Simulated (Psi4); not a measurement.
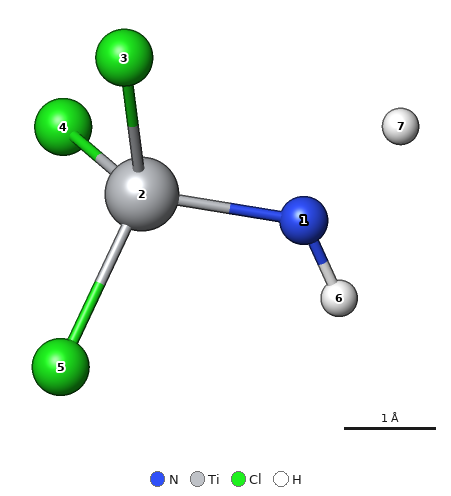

**Figure 1.** The structure as given in the input (ball-and-stick view, seen at a tilt; atoms are numbered from 1 in the order of the input). Sticks mark near contacts.

**TiNH$_{2}$Cl$_{3}$: single-point calculation (part 1 of 2)**

- system: TiNH$_{2}$Cl$_{3}$
- method: B3LYP/def2-TZVP, UKS, dispersion D3(BJ) (Psi4 1.11)

Input file (cl3h2nti.in)
```
memory 1600 MB

molecule {
  0 1
  N     -0.583752     0.684946     0.360210
  Ti     0.508648    -0.067954    -0.911990
  Cl     2.015148    -1.236754     0.146810
  Cl    -0.678752    -1.389354    -2.195690
  Cl     1.324948     1.564046    -2.107390
  H     -1.107552     1.540046     0.226310
  H     -0.861700     0.068900     1.718900
  symmetry c1
}

set globals {
  reference uks
  guess_mix true
}

set reference uhf
set stability_analysis follow
set max_attempts 5
energy("scf/def2-TZVP")
set reference uks
set stability_analysis none
set guess read
set guess_mix false

result = energy("b3lyp-d3(bj)/def2-TZVP")
```

Run on 1 thread of Intel Xeon @ 2.50GHz (Skylake/Cascade Lake), 160 GiB of memory available, shared host.

Command:
```bash
psi4 cl3h2nti.in cl3h2nti.out -n 1
```

What the program printed
```
Psi4 1.11 release

   => Loading Basis Set <=

    Name: DEF2-TZVP
    Role: ORBITAL
    Keyword: BASIS

         ---------------------------------------------------------
                                   SCF
                              UHF Reference
                        1 Threads,   1525 MiB Core
         ---------------------------------------------------------

  ==> Geometry <==

    Molecular point group: c1
    Full point group: C1

    Geometry (in Angstrom), charge = 0, multiplicity = 1:

       Center              X                  Y                   Z               Mass
    ------------   -----------------  -----------------  -----------------  -----------------
         N           -1.219103090872     0.857764744011     1.438317907874    14.003074004430
         TI          -0.126703090872     0.104864744011     0.166117907874    47.947941980000
         CL           1.379796909128    -1.063935255989     1.224917907874    34.968852682000
         CL          -1.314103090872    -1.216535255989    -1.117582092126    34.968852682000
         CL           0.689596909128     1.736864744011    -1.029282092126    34.968852682000
         H           -1.742903090872     1.712864744011     1.304417907874     1.007825032230
         H           -1.497051090872     0.241718744011     2.797007907874     1.007825032230

  Running in c1 symmetry.

  Rotational constants: A =      0.05308  B =      0.05036  C =      0.03695 [cm^-1]
  Rotational constants: A =   1591.25404  B =   1509.84392  C =   1107.86867 [MHz]
  Nuclear repulsion =  530.154743456620395

  Charge       = 0
  Multiplicity = 1
  Electrons    = 82
  Nalpha       = 41
  Nbeta        = 41

  ==> Algorithm <==

  SCF Algorithm Type is DF.
  DIIS enabled.
  MOM disabled.
  Fractional occupation disabled.
  Guess Type is SAD.
  Energy threshold   = 1.00e-06
  Density threshold  = 1.00e-06
  Integral threshold = 1.00e-12

  ==> Primary Basis <==

  Basis Set: DEF2-TZVP
    Blend: DEF2-TZVP
    Number of shells: 73
    Number of basis functions: 199
    Number of Cartesian functions: 226
    Spherical Harmonics?: true
    Max angular momentum: 3

   => Loading Basis Set <=

    Name: (DEF2-TZVP AUX)
    Role: JKFIT
    Keyword: DF_BASIS_SCF

  ==> Integral Setup <==

  DFHelper Memory: AOs need 0.224 GiB; user supplied 1.118 GiB.
  SCF_SUBTYPE=INCORE selected. In-core MEM_DF algorithm will be used.
  Using in-core AOs.

  ==> MemDFJK: Density-Fitted J/K Matrices <==

    J tasked:                   Yes
    K tasked:                   Yes
    wK tasked:                   No
    Memory [MiB]:              1144
    Algorithm:                 Core
    Schwarz Cutoff:           1E-12
    Mask sparsity (%):       7.3180
    Fitting Condition:        1E-10

   => Auxiliary Basis Set <=

  Basis Set: (DEF2-TZVP AUX)
    Blend: DEF2-UNIVERSAL-JKFIT
    Number of shells: 209
    Number of basis functions: 761
    Number of Cartesian functions: 975
    Spherical Harmonics?: true
    Max angular momentum: 6

  Minimum eigenvalue in the overlap matrix is 1.4523205940E-03.
  Reciprocal condition number of the overlap matrix is 2.5433646469E-04.
    Using symmetric orthogonalization.

  ==> Pre-Iterations <==

  SCF Guess: Superposition of Atomic Densities via on-the-fly atomic UHF (no occupation information).

   -------------------------
    Irrep   Nso     Nmo
   -------------------------
     A        199     199
   -------------------------
    Total     199     199
   -------------------------

  ==> Iterations <==

                           Total Energy        Delta E     RMS |[F,P]|

   @DF-UHF iter SAD: -2281.52804705612607   -2.28153e+03   0.00000e+00
  Mixing beta HOMO/LUMO orbitals (41,42)
   @DF-UHF iter   1: -2282.40248051590333   -8.74433e-01   4.10353e-03 DIIS/ADIIS
   @DF-UHF iter   2: -2281.40197113307613    1.00051e+00   9.16743e-03 DIIS/ADIIS
   @DF-UHF iter   3: -2281.48794198296537   -8.59708e-02   8.74455e-03 DIIS/ADIIS
   @DF-UHF iter   4: -2282.65899263314623   -1.17105e+00   1.26791e-03 DIIS/ADIIS
   @DF-UHF iter   5: -2282.69063083526135   -3.16382e-02   4.62666e-04 DIIS/ADIIS
   @DF-UHF iter   6: -2282.69888136967074   -8.25053e-03   2.17805e-04 DIIS/ADIIS
   @DF-UHF iter   7: -2282.70276716999433   -3.88580e-03   1.14858e-04 DIIS/ADIIS
   @DF-UHF iter   8: -2282.70452416354647   -1.75699e-03   5.58517e-05 DIIS
   @DF-UHF iter   9: -2282.70487653606369   -3.52373e-04   2.43680e-05 DIIS
   @DF-UHF iter  10: -2282.70493940660072   -6.28705e-05   1.09727e-05 DIIS
   @DF-UHF iter  11: -2282.70495644371795   -1.70371e-05   6.65543e-06 DIIS
   @DF-UHF iter  12: -2282.70496428894603   -7.84523e-06   3.65981e-06 DIIS
   @DF-UHF iter  13: -2282.70496710815814   -2.81921e-06   1.83542e-06 DIIS
   @DF-UHF iter  14: -2282.70496737372196   -2.65564e-07   9.35221e-07 DIIS
  Energy and wave function converged.

    Negative totally symmetric eigenvalue detected: -0.002203
    Wavefunction unstable!
    Lowest UHF->UHF stability eigenvalues:
       A -0.002203

    Rotating orbitals by 0.5 * pi / 2 radians along unstable eigenvector.
    Running SCF again with the rotated orbitals.
   @DF-UHF iter  15: -2282.27246168984448   -2.28227e+03   2.03167e-03 DIIS/ADIIS
   @DF-UHF iter  16: -2282.61514271846409   -3.42681e-01   9.29012e-04 DIIS/ADIIS
   @DF-UHF iter  17: -2282.67438755015201   -5.92448e-02   5.08508e-04 DIIS/ADIIS
   @DF-UHF iter  18: -2282.68992508803876   -1.55375e-02   2.69638e-04 DIIS/ADIIS
   @DF-UHF iter  19: -2282.69733536207241   -7.41027e-03   1.71345e-04 DIIS/ADIIS
   @DF-UHF iter  20: -2282.70006949948583   -2.73414e-03   1.14435e-04 DIIS/ADIIS
   @DF-UHF iter  21: -2282.70239588845516   -2.32639e-03   6.66660e-05 DIIS
   @DF-UHF iter  22: -2282.70323803172869   -8.42143e-04   4.74673e-05 DIIS
   @DF-UHF iter  23: -2282.70396134245675   -7.23311e-04   3.48274e-05 DIIS
   @DF-UHF iter  24: -2282.70447315802994   -5.11816e-04   2.49542e-05 DIIS
   @DF-UHF iter  25: -2282.70481683422895   -3.43676e-04   1.61419e-05 DIIS
   @DF-UHF iter  26: -2282.70490993918020   -9.31050e-05   9.62858e-06 DIIS
   @DF-UHF iter  27: -2282.70495587573350   -4.59366e-05   4.52827e-06 DIIS
   @DF-UHF iter  28: -2282.70496396248609   -8.08675e-06   2.72172e-06 DIIS
   @DF-UHF iter  29: -2282.70496793695156   -3.97447e-06   2.09923e-06 DIIS
   @DF-UHF iter  30: -2282.70496928103739   -1.34409e-06   1.83868e-06 DIIS
   @DF-UHF iter  31: -2282.70497169838382   -2.41735e-06   1.49002e-06 DIIS
   @DF-UHF iter  32: -2282.70497443675458   -2.73837e-06   8.85834e-07 DIIS
   @DF-UHF iter  33: -2282.70497604205957   -1.60530e-06   5.28779e-07 DIIS
   @DF-UHF iter  34: -2282.70497658773684   -5.45677e-07   2.70464e-07 DIIS
    Wavefunction stable under totally symmetric rotations.
    Lowest totally symmetric eigenvalue: 0.005061
    Lowest UHF->UHF stability eigenvalues:
       A 0.005061

    Stability analysis over.

  ==> Post-Iterations <==

   @Spin Contamination Metric:   1.860035847E-02
   @S^2 Expected:                0.000000000E+00
   @S^2 Observed:                1.860035847E-02
   @S   Expected:                0.000000000E+00
   @S   Observed:                0.000000000E+00

    Orbital Energies [Eh]
    ---------------------

    Alpha Occupied:

       1A   -183.494966     2A   -104.833064     3A   -104.831471
       4A   -104.823518     5A    -21.690143     6A    -18.055278
       7A    -18.054321     8A    -18.054076     9A    -15.614352
      10A    -10.563596    11A    -10.562066    12A    -10.553905
      13A     -8.029862    14A     -8.029272    15A     -8.029248
      16A     -8.028329    17A     -8.027745    18A     -8.027707
      19A     -8.020180    20A     -8.019623    21A     -8.019588
      22A     -3.084192    23A     -1.999275    24A     -1.998515
      25A     -1.996425    26A     -1.099265    27A     -1.085131
      28A     -1.080821    29A     -1.073404    30A     -0.637140
      31A     -0.541256    32A     -0.534847    33A     -0.526820
      34A     -0.522364    35A     -0.503286    36A     -0.500198
      37A     -0.492492    38A     -0.486257    39A     -0.471056
      40A     -0.452280    41A     -0.425264

    Alpha Virtual:

      42A      0.006917    43A      0.043294    44A      0.045004
      45A      0.059065    46A      0.066462    47A      0.082033
      48A      0.116457    49A      0.162408    50A      0.185916
      51A      0.190748    52A      0.202551    53A      0.209787
      54A      0.231046    55A      0.275408    56A      0.287417
      57A      0.303733    58A      0.373331    59A      0.399569
      60A      0.457184    61A      0.460470    62A      0.473320
      63A      0.479614    64A      0.484498    65A      0.500675
      66A      0.512308    67A      0.517114    68A      0.525469
      69A      0.547745    70A      0.590290    71A      0.618051
      72A      0.619177    73A      0.630542    74A      0.635169
      75A      0.642869    76A      0.644297    77A      0.646365
      78A      0.655791    79A      0.665400    80A      0.688025
      81A      0.691441    82A      0.694803    83A      0.709421
      84A      0.732165    85A      0.745610    86A      0.776378
      87A      0.843117    88A      0.851404    89A      0.864046
      90A      0.878046    91A      0.935009    92A      1.015090
      93A      1.073581    94A      1.207185    95A      1.217177
      96A      1.220687    97A      1.291998    98A      1.312273
      99A      1.326186   100A      1.353874   101A      1.405493
     102A      1.521056   103A      1.557193   104A      1.604676
     105A      1.664190   106A      1.677648   107A      1.753625
     108A      1.788057   109A      1.809660   110A      1.815039
     111A      1.927313   112A      1.949008   113A      1.998808
     114A      2.033324   115A      2.080890   116A      2.090894
     117A      2.095741   118A      2.102194   119A      2.110316
     120A      2.122322   121A      2.133457   122A      2.136609
     123A      2.137380   124A      2.149757   125A      2.164762
     126A      2.167316   127A      2.208844   128A      2.218985
     129A      2.223180   130A      2.238741   131A      2.247761
     132A      2.268123   133A      2.280030   134A      2.311392
     135A      2.322760   136A      2.334947   137A      2.357452
     138A      2.380916   139A      2.396682   140A      2.397739
     141A      2.398456   142A      2.401967   143A      2.406925
     144A      2.409542   145A      2.424456   146A      2.434356
     147A      2.467175   148A      2.497952   149A      2.508093
     150A      2.550079   151A      2.574718   152A      2.580062
     153A      2.593603   154A      2.597386   155A      2.604931
     156A      2.640027   157A      2.658874   158A      2.663514
     159A      2.665694   160A      2.677084   161A      2.695602
     162A      2.707815   163A      2.714430   164A      2.722181
     165A      2.739657   166A      2.765673   167A      2.802057
     168A      2.860829   169A      3.030604   170A      3.297771
     171A      3.406236   172A      3.504258   173A      3.514307
     174A      3.592275   175A      4.286855   176A      4.454530
     177A      4.544429   178A      4.629183   179A      4.690630
     180A      4.870728   181A      5.000144   182A      5.148611
     183A      5.201347   184A      5.416824   185A      5.519871
     186A      5.917593   187A     11.494651   188A     11.505132
     189A     11.508747   190A     11.515101   191A     11.562932
     192A     11.583422   193A     11.652727   194A     11.711364
     195A     11.722818   196A     25.790238   197A     25.859707
     198A     25.876386   199A     32.922687

    Beta Occupied:

       1A   -183.494982     2A   -104.833070     3A   -104.831492
       4A   -104.823514     5A    -21.690048     6A    -18.055308
       7A    -18.054209     8A    -18.053864     9A    -15.619585
      10A    -10.563602    11A    -10.562085    12A    -10.553900
      13A     -8.029858    14A     -8.029292    15A     -8.029260
      16A     -8.028356    17A     -8.027777    18A     -8.027753
      19A     -8.020206    20A     -8.019624    21A     -8.019539
      22A     -3.083785    23A     -1.999349    24A     -1.998201
      25A     -1.995217    26A     -1.112743    27A     -1.088375
      28A     -1.080929    29A     -1.073481    30A     -0.641531
      31A     -0.544007    32A     -0.541260    33A     -0.526790
      34A     -0.522369    35A     -0.503970    36A     -0.500159
      37A     -0.493088    38A     -0.488353    39A     -0.471041
      40A     -0.452314    41A     -0.432971

    Beta Virtual:

      42A      0.013531    43A      0.043902    44A      0.045339
      45A      0.059037    46A      0.068297    47A      0.079690
      48A      0.112457    49A      0.161321    50A      0.185415
      51A      0.190562    52A      0.202834    53A      0.209672
      54A      0.231879    55A      0.276789    56A      0.287075
      57A      0.303793    58A      0.373760    59A      0.410094
      60A      0.457205    61A      0.460717    62A      0.473399
      63A      0.479700    64A      0.484472    65A      0.500009
      66A      0.512373    67A      0.516915    68A      0.525453
      69A      0.544525    70A      0.589594    71A      0.617638
      72A      0.619100    73A      0.630221    74A      0.635230
      75A      0.642176    76A      0.644142    77A      0.645998
      78A      0.654388    79A      0.664372    80A      0.686717
      81A      0.691194    82A      0.694380    83A      0.709035
      84A      0.731792    85A      0.744945    86A      0.776154
      87A      0.842846    88A      0.851722    89A      0.864013
      90A      0.877857    91A      0.934495    92A      1.014667
      93A      1.073325    94A      1.206499    95A      1.217126
      96A      1.218416    97A      1.291227    98A      1.311549
      99A      1.324579   100A      1.351752   101A      1.404155
     102A      1.521758   103A      1.555800   104A      1.604071
     105A      1.664457   106A      1.684155   107A      1.760731
     108A      1.790074   109A      1.809170   110A      1.819646
     111A      1.928416   112A      1.948658   113A      1.998690
     114A      2.032442   115A      2.080554   116A      2.090853
     117A      2.095707   118A      2.102354   119A      2.110346
     120A      2.122366   121A      2.133396   122A      2.136480
     123A      2.137346   124A      2.149779   125A      2.164781
     126A      2.167346   127A      2.208714   128A      2.219022
     129A      2.223118   130A      2.238620   131A      2.247545
     132A      2.267661   133A      2.279679   134A      2.311372
     135A      2.322559   136A      2.334569   137A      2.356822
     138A      2.380904   139A      2.396588   140A      2.397685
     141A      2.398445   142A      2.401948   143A      2.406974
     144A      2.409526   145A      2.424182   146A      2.434220
     147A      2.466989   148A      2.497849   149A      2.507867
     150A      2.550600   151A      2.572321   152A      2.579798
     153A      2.593557   154A      2.597023   155A      2.604290
     156A      2.639339   157A      2.658685   158A      2.663597
     159A      2.665482   160A      2.677671   161A      2.695486
     162A      2.707666   163A      2.714866   164A      2.722450
     165A      2.739579   166A      2.766009   167A      2.801924
     168A      2.860491   169A      3.029733   170A      3.295162
     171A      3.405501   172A      3.504211   173A      3.514164
     174A      3.590972   175A      4.279919   176A      4.450336
     177A      4.536731   178A      4.626309   179A      4.684836
     180A      4.866656   181A      4.990985   182A      5.141051
     183A      5.194024   184A      5.407310   185A      5.513606
     186A      5.914461   187A     11.494642   188A     11.505134
     189A     11.508730   190A     11.515087   191A     11.562936
     192A     11.583403   193A     11.652716   194A     11.711350
     195A     11.722805   196A     25.790233   197A     25.859689
     198A     25.876384   199A     32.919286

    Final Occupation by Irrep:
              A
    DOCC [    41 ]
    SOCC [     0 ]
    NA   [    41 ]
    NB   [    41 ]

  @DF-UHF Final Energy: -2282.70497658773684

   => Energetics <=

    Nuclear Repulsion Energy =            530.1547434566203947
    One-Electron Energy =               -4199.9285943034374213
    Two-Electron Energy =                1387.0688742590798483
    Total Energy =                      -2282.7049765877372920

  UHF NO Occupations:
  HONO-2 :   39  A 1.9999371
  HONO-1 :   40  A 1.9996288
  HONO-0 :   41  A 1.9911239
  LUNO+0 :   42  A 0.0088761
  LUNO+1 :   43  A 0.0003712
  LUNO+2 :   44  A 0.0000629
  LUNO+3 :   45  A 0.0000252

Computation Completed

Properties will be evaluated at   0.000000,   0.000000,   0.000000 [a0]

Properties computed using the SCF density matrix

 Multipole Moments:

 ------------------------------------------------------------------------------------
     Multipole            Electronic (a.u.)      Nuclear  (a.u.)        Total (a.u.)
 ------------------------------------------------------------------------------------

 L = 1.  Multiply by 2.5417464519 to convert [e a0] to [Debye]
 Dipole X            :          2.5365312           -3.2525994           -0.7160681
 Dipole Y            :         -1.4432585            1.9363325            0.4930740
 Dipole Z            :         -3.0198104            4.0651003            1.0452899
 Magnitude           :                                                    1.3595979
```

The Psi4 run behind this (7 atoms in its input) needed 75 s on one thread of Intel Xeon Platinum 8259CL (Skylake/Cascade Lake). The machine was shared with other jobs, which can slow a run.
